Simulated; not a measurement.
# BiCl₃: crystal structure

BiCl₃ in the trigonal space group R3m; a = 7.704 Å and c = 10.242 Å. Cell and atoms were relaxed with PBE.

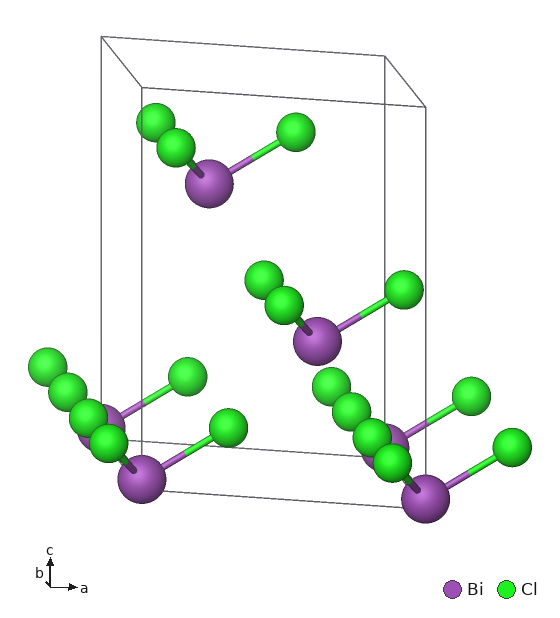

Thin lines mark the conventional cell. Atoms beyond the cell are drawn where they complete the neighbours of those inside.

Around each Bi lie three Cl, 2.53 Å away. Each Cl is bound to one Bi. The bonds drawn end within small groups of atoms, which aren't bound to one another.

With 3 formula units in a cell of 526.5 Å³ the density is 2.98 g/cm³. The structure was constructed for the calculation and doesn't come from an experiment.

Cost of the run (cell relaxation, PBE, BiCl3, 4 atoms, k-mesh 4×4×4, cutoff 420 eV): 12 s of wall time on 4 threads of Arm Neoverse V2, shared host.
